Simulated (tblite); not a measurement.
# Geometry relaxation of C₄H₁₁ClSi₂

The run: geometry relaxation of C₄H₁₁ClSi₂. Method and program: GFN2-xTB geometry optimisation, gas phase (tblite 0.8.0).

It belongs to a series of runs on one base structure; here: constitutional isomer.

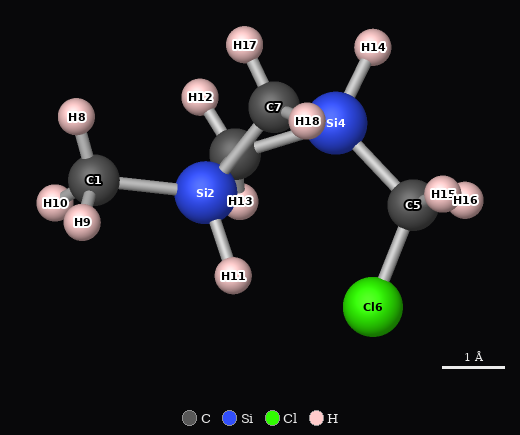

*The structure as given in the input (ball-and-stick view, seen at a tilt; atoms are numbered from 1 in the order of the input).*

Bond lengths as drawn: C–Cl 1.77 Å, C–H 1.09 to 1.12 Å, C–Si 1.84 to 1.88 Å and H–Si 1.45 to 1.47 Å.

**The input**
```
{"job": {"kind": "relax", "xc": "GFN2-xTB", "basis": "xTB"}, "charge": 0, "multiplicity": 1}
C      2.749300     0.329600    -0.262100
Si     0.895400     0.413900    -0.477100
C      0.114400    -1.145800    -1.154500
Si    -1.344600    -0.741000    -0.057200
C     -2.518700     0.537600    -0.662900
Cl    -1.887100     1.541300    -1.976500
C     -0.078800     0.041400     1.092200
H      3.073900    -0.233000     0.628000
H      3.098200     1.387800    -0.169400
H      3.214800    -0.079200    -1.180600
H      0.528300     1.649800    -1.140500
H      0.618500    -2.054500    -0.756200
H     -0.098900    -1.136500    -2.224000
H     -2.038600    -1.904600     0.506500
H     -2.805400     1.171800     0.216000
H     -3.474700     0.084400    -1.009200
H      0.375900    -0.772200     1.709200
H     -0.430500     0.915500     1.641900
```

The first line tells a small driver script what to run in tblite; the rest is the geometry in Å.

Machine: 1 CPU thread, shared host.

Launched with:
```bash
OMP_NUM_THREADS=1 python <driver script> task.json out
```

**The program's output**
```
step      E/eV     max force
  0    -601.31067    2.180
  1    -601.52468    0.785
  2    -601.61766    0.712
  3    -601.70582    0.776
  4    -601.78753    0.672
  5    -601.82290    0.371
  6    -601.83729    0.233
  7    -601.84674    0.224
  8    -601.85792    0.347
  9    -601.87028    0.395
 10    -601.88155    0.300
 11    -601.89165    0.272
 12    -601.90214    0.252
 13    -601.91351    0.255
 14    -601.92274    0.197
 15    -601.92828    0.212
 16    -601.93241    0.195
 17    -601.93729    0.186
 18    -601.94342    0.235
 19    -601.95035    0.226
 20    -601.95709    0.230
 21    -601.96320    0.200
 22    -601.96846    0.163
 23    -601.97260    0.160
 24    -601.97617    0.158
 25    -601.98024    0.193
 26    -601.98524    0.219
 27    -601.99062    0.183
 28    -601.99511    0.153
 29    -601.99845    0.136
 30    -602.00117    0.171
 31    -602.00345    0.151
 32    -602.00531    0.102
 33    -602.00711    0.103
 34    -602.00937    0.128
 35    -602.01252    0.148
 36    -602.01667    0.150
 37    -602.02113    0.140
 38    -602.02457    0.128
 39    -602.02711    0.115
 40    -602.03016    0.136
 41    -602.03431    0.193
 42    -602.03884    0.206
 43    -602.04315    0.156
 44    -602.04747    0.114
 45    -602.05140    0.134
 46    -602.05524    0.124
 47    -602.05863    0.128
 48    -602.05915    0.165
 49    -602.06168    0.080
 50    -602.06257    0.070
 51    -602.06491    0.079
 52    -602.06604    0.098
 53    -602.06775    0.125
 54    -602.06953    0.128
 55    -602.07155    0.124
 56    -602.07334    0.138
 57    -602.07546    0.157
 58    -602.07771    0.157
 59    -602.07939    0.083
 60    -602.08022    0.108
 61    -602.08118    0.073
 62    -602.08196    0.067
 63    -602.08371    0.081
 64    -602.08550    0.116
 65    -602.08680    0.096
 66    -602.08779    0.073
 67    -602.08890    0.073
 68    -602.09017    0.088
 69    -602.09138    0.102
 70    -602.09239    0.067
 71    -602.09317    0.064
 72    -602.09402    0.064
 73    -602.09503    0.080
 74    -602.09593    0.094
 75    -602.09657    0.128
 76    -602.09740    0.070
 77    -602.09796    0.042
 78    -602.09841    0.043
 79    -602.09894    0.045
 80    -602.09941    0.049
 81    -602.09985    0.052
 82    -602.10033    0.051
 83    -602.10102    0.064
 84    -602.10188    0.075
 85    -602.10273    0.057
 86    -602.10335    0.063
 87    -602.10381    0.051
 88    -602.10419    0.045
 89    -602.10468    0.049
 90    -602.10522    0.056
 91    -602.10581    0.063
 92    -602.10638    0.058
 93    -602.10680    0.041
 94    -602.10706    0.034
 95    -602.10727    0.036
 96    -602.10748    0.039
 97    -602.10767    0.033
 98    -602.10781    0.026
 99    -602.10792    0.023
100    -602.10802    0.025
101    -602.10813    0.021
102    -602.10821    0.018
103    -602.10825    0.015
104    -602.10827    0.012
105    -602.10832    0.016
106    -602.10840    0.024
107    -602.10856    0.033
108    -602.10878    0.035
109    -602.10900    0.032
110    -602.10917    0.024
111    -602.10929    0.020
112    -602.10939    0.021
113    -602.10948    0.020
114    -602.10955    0.018
115    -602.10962    0.022
116    -602.10972    0.027
117    -602.10986    0.031
118    -602.10998    0.028
119    -602.11006    0.022
120    -602.11011    0.020
121    -602.11015    0.019
122    -602.11019    0.020
123    -602.11022    0.020
124    -602.11025    0.017
125    -602.11029    0.016
126    -602.11031    0.015
127    -602.11034    0.014
128    -602.11036    0.012
129    -602.11037    0.009
```

**Trajectory as extended XYZ (Å, eV, eV/Å), 6 of the 130 frames kept, from step=0 to step=129**
```
18
Properties=species:S:1:pos:R:3:forces:R:3 step=0 energy=-601.31067
C     2.7493    0.3296   -0.2621    0.9870   0.6890  -0.2180
Si    0.8954    0.4139   -0.4771    1.2670   0.3890   0.1870
C     0.1144   -1.1458   -1.1545   -0.1530  -0.6880  -0.9230
Si   -1.3446   -0.7410   -0.0572   -0.0030  -1.8410   0.9950
C    -2.5187    0.5376   -0.6629   -2.0210   0.7710   0.2740
Cl   -1.8871    1.5413   -1.9765   -0.4120   0.0700  -0.0180
C    -0.0788    0.0414    1.0922   -0.2850   0.0910   0.8890
H     3.0739   -0.2330    0.6280   -0.0810   0.3070  -0.6440
H     3.0982    1.3878   -0.1694    0.0100  -1.0190   0.0560
H     3.2148   -0.0792   -1.1806   -0.1240   0.1790   0.7840
H     0.5283    1.6498   -1.1405    0.1390   0.1820  -0.0350
H     0.6185   -2.0545   -0.7562   -0.3810   0.5880  -0.8640
H    -0.0989   -1.1365   -2.2240    0.3940  -0.6270   0.1690
H    -2.0386   -1.9046    0.5065   -0.2370   0.0210  -0.0380
H    -2.8054    1.1718    0.2160    0.2500  -0.1440  -0.9100
H    -3.4747    0.0844   -1.0092    0.6380   0.3370   0.0350
H     0.3759   -0.7722    1.7092   -0.3300   1.1600  -0.1900
H    -0.4305    0.9155    1.6419    0.3400  -0.4650   0.4510
18
Properties=species:S:1:pos:R:3:forces:R:3 step=26 energy=-601.98524
C     2.9430    0.2648   -0.2129    0.1020   0.0250   0.0000
Si    1.0570    0.3981   -0.4218    0.2050  -0.0030   0.0770
C     0.0526   -1.0184   -1.2456   -0.0280  -0.0630  -0.0290
Si   -1.3674   -0.7749    0.0088    0.0500  -0.0470   0.1170
C    -2.7283    0.4089   -0.6205   -0.0510  -0.0200   0.0330
Cl   -2.1818    1.3177   -2.0443   -0.0370   0.0590  -0.0500
C    -0.1045    0.1704    1.0982   -0.0460  -0.0230   0.0370
H     3.2658   -0.3667    0.6106   -0.1340  -0.0260  -0.0660
H     3.3545    1.2551   -0.0364   -0.0280  -0.0220   0.0540
H     3.4164   -0.1035   -1.1193   -0.0790  -0.0550   0.0360
H     0.8059    1.6770   -1.0877   -0.0470   0.0910  -0.0550
H     0.5123   -1.9960   -1.1383    0.0540  -0.0300   0.0000
H    -0.1771   -0.8929   -2.2960   -0.0520   0.0110  -0.0750
H    -2.0981   -1.9377    0.5421    0.1180   0.0230   0.0230
H    -3.0119    1.1430    0.1268    0.0170   0.0590   0.0420
H    -3.6247   -0.1308   -0.9072   -0.0500  -0.0120  -0.1170
H     0.3060   -0.4826    1.8642    0.0720   0.0280  -0.0080
H    -0.4284    1.0746    1.6028   -0.0640   0.0060  -0.0190
18
Properties=species:S:1:pos:R:3:forces:R:3 step=52 energy=-602.06604
C     2.8893    0.0261   -0.1213    0.0090   0.0030   0.0030
Si    1.1153    0.5786   -0.5008    0.0260  -0.0730  -0.0310
C     0.0702   -0.8044   -1.3499    0.0560   0.0160  -0.0190
Si   -1.2433   -0.7151    0.0368    0.0730  -0.0230  -0.0210
C    -2.8171    0.1936   -0.5594   -0.0270  -0.0020   0.0010
Cl   -2.4344    1.2279   -1.9549   -0.0290   0.0940   0.0000
C    -0.0753    0.4488    1.0051    0.0040   0.0190   0.0070
H     2.8874   -0.8290    0.5488    0.0200   0.0060  -0.0260
H     3.4656    0.8143    0.3520   -0.0190   0.0000  -0.0140
H     3.4077   -0.2644   -1.0295    0.0160   0.0170   0.0210
H     1.0592    1.8764   -1.1847    0.0360  -0.0320   0.0100
H     0.5880   -1.7573   -1.4346   -0.0510   0.0170   0.0700
H    -0.2895   -0.5618   -2.3451   -0.0190  -0.0070   0.0060
H    -1.6784   -1.9366    0.7217   -0.0160  -0.0460  -0.0020
H    -3.2330    0.8451    0.2039   -0.0110   0.0020   0.0100
H    -3.5951   -0.4882   -0.8883   -0.0170  -0.0350  -0.0090
H     0.3737   -0.0321    1.8705   -0.0050   0.0210  -0.0110
H    -0.4991    1.3843    1.3533   -0.0440   0.0250   0.0050
18
Properties=species:S:1:pos:R:3:forces:R:3 step=77 energy=-602.09796
C     2.8811   -0.1702   -0.0369    0.0000   0.0080  -0.0040
Si    1.2324    0.6130   -0.5484   -0.0190  -0.0030  -0.0250
C     0.0902   -0.6628   -1.4309   -0.0110   0.0000   0.0110
Si   -1.1734   -0.6094    0.0042    0.0300  -0.0130   0.0270
C    -2.9201    0.0094   -0.4674    0.0080  -0.0140  -0.0030
Cl   -2.7872    1.3519   -1.6299    0.0080   0.0230   0.0120
C    -0.0761    0.7039    0.8602   -0.0060   0.0010  -0.0010
H     2.7177   -1.1411    0.4205    0.0270   0.0100   0.0270
H     3.4193    0.4509    0.6705   -0.0160   0.0020   0.0300
H     3.5266   -0.3138   -0.8969   -0.0070  -0.0120  -0.0160
H     1.4460    1.8821   -1.2535   -0.0010  -0.0070  -0.0180
H     0.5432   -1.6377   -1.5865   -0.0070  -0.0040  -0.0230
H    -0.2934   -0.3376   -2.3928   -0.0180   0.0060   0.0000
H    -1.3656   -1.8596    0.7547   -0.0170  -0.0030  -0.0070
H    -3.4709    0.3903    0.3889    0.0120  -0.0050  -0.0130
H    -3.5198   -0.7600   -0.9461    0.0070   0.0040  -0.0090
H     0.2805    0.4175    1.8444    0.0160  -0.0060   0.0200
H    -0.5396    1.6797    0.9697   -0.0070   0.0110  -0.0090
18
Properties=species:S:1:pos:R:3:forces:R:3 step=103 energy=-602.10825
C     2.8840   -0.1006   -0.0401    0.0000  -0.0010   0.0000
Si    1.1960    0.5685   -0.5861    0.0000   0.0030   0.0060
C     0.0664   -0.7522   -1.4172   -0.0010   0.0000   0.0020
Si   -1.1875   -0.6641    0.0244    0.0030   0.0040  -0.0020
C    -2.8825    0.0624   -0.4783   -0.0010  -0.0070   0.0000
Cl   -2.6185    1.5247   -1.4605   -0.0040   0.0060   0.0000
C    -0.0723    0.6445    0.8616   -0.0030   0.0000   0.0000
H     2.7770   -1.0426    0.4890    0.0040   0.0020   0.0010
H     3.3812    0.5982    0.6246    0.0040  -0.0050  -0.0060
H     3.5386   -0.2692   -0.8885   -0.0080   0.0020  -0.0050
H     1.3426    1.8120   -1.3518    0.0000   0.0000   0.0100
H     0.5243   -1.7273   -1.5549    0.0050   0.0000   0.0000
H    -0.3310   -0.4538   -2.3826   -0.0060  -0.0040  -0.0010
H    -1.4547   -1.9093    0.7573   -0.0070   0.0050   0.0080
H    -3.4729    0.3663    0.3817   -0.0070   0.0010  -0.0030
H    -3.4780   -0.6172   -1.0813    0.0110  -0.0060  -0.0090
H     0.3220    0.3523    1.8304    0.0050  -0.0050  -0.0010
H    -0.5435    1.6137    0.9958    0.0050   0.0050  -0.0010
18
Properties=species:S:1:pos:R:3:forces:R:3 step=129 energy=-602.11037
C     2.8935   -0.0760   -0.0718   -0.0010   0.0030  -0.0040
Si    1.1793    0.5602   -0.5725   -0.0030   0.0010   0.0010
C     0.0596   -0.7818   -1.3821   -0.0030  -0.0040   0.0010
Si   -1.2052   -0.6642    0.0478    0.0030   0.0000  -0.0080
C    -2.8724    0.0818   -0.5150   -0.0010  -0.0020   0.0000
Cl   -2.5664    1.5850   -1.4200    0.0030   0.0030  -0.0010
C    -0.0693    0.6210    0.8934   -0.0020   0.0000   0.0000
H     2.8190   -0.9980    0.4963    0.0020  -0.0040  -0.0010
H     3.4143    0.6507    0.5426    0.0060   0.0010   0.0010
H     3.5097   -0.2715   -0.9430    0.0000  -0.0010   0.0000
H     1.2824    1.8056   -1.3409    0.0030   0.0060   0.0020
H     0.5255   -1.7571   -1.4890   -0.0010   0.0000   0.0000
H    -0.3323   -0.5129   -2.3585    0.0020  -0.0040   0.0010
H    -1.5217   -1.8921    0.7895    0.0010  -0.0070   0.0030
H    -3.5168    0.3447    0.3191   -0.0040   0.0030   0.0020
H    -3.4223   -0.5772   -1.1812    0.0000   0.0010   0.0020
H     0.3392    0.2964    1.8460   -0.0030  -0.0020   0.0030
H    -0.5249    1.5917    1.0632   -0.0010   0.0040  -0.0040
```

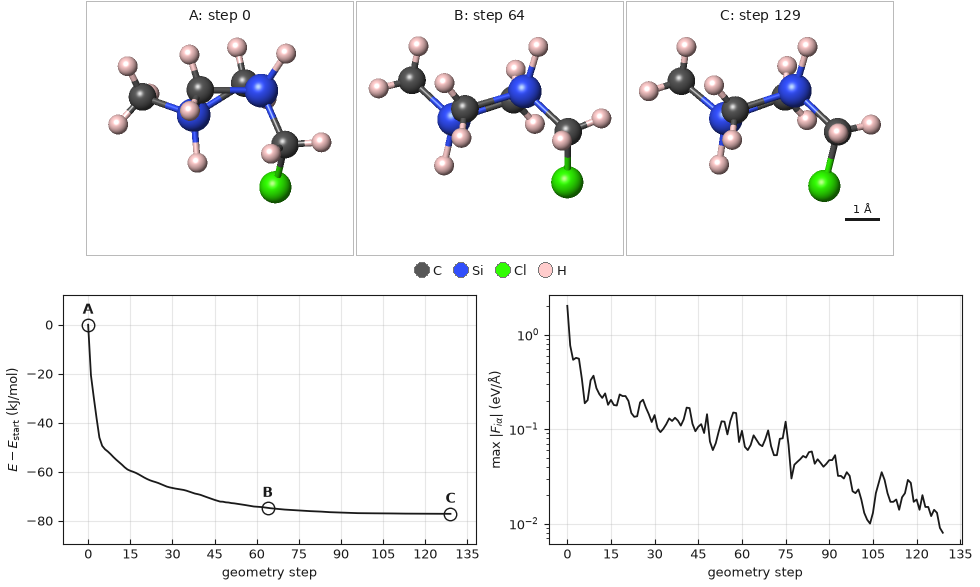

*Frames of the relaxation (ball-and-stick view, seen at a tilt) above the curves, on which the letters mark them (steps are counted from 0).*

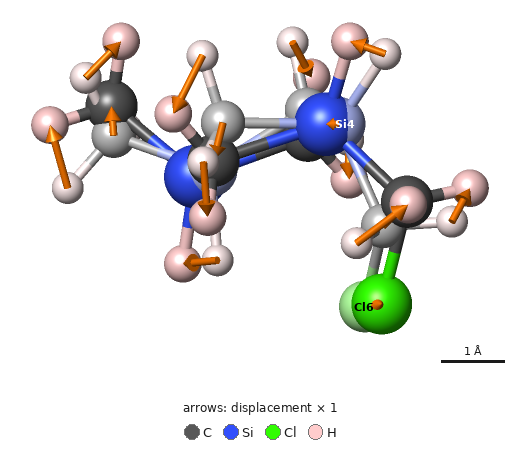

*Start (faint) and end (solid) with the displacements as orange arrows, at true length (ball-and-stick view, seen at a tilt). The two geometries are laid on each other by the best rigid fit.*

The atom that moves furthest after the best rigid fit is H17 (1.10 Å). Largest moves by element: H 1.10 Å, Cl 0.87 Å, C 0.63 Å, Si 0.33 Å. Among the contacts that change: Si4–C5 1.839 → 1.911 Å, Si2–C3 1.871 → 1.926 Å, C3–Si4 1.870 → 1.913 Å, Si2–C7 1.884 → 1.927 Å. Among the angles that change: H12–C3–H13 116.5° → 106.8°, H17–C7–H18 115.9° → 106.7°, Si4–C7–H17 108.0° → 114.2°. After 129 geometry steps the energy has fallen by 77.2 kJ/mol. Largest force component: 2 eV/Å at the start, 0.008 eV/Å at the end. (Atoms are counted from 1 in the order of the input.)

**Results in brief**

- outcome: converged
- total energy: −602.1104 eV
- wall time: 0.95 s
- peak memory: 0.18 GiB

Hardware used: one thread of Arm Neoverse V2. The machine was shared with other jobs.
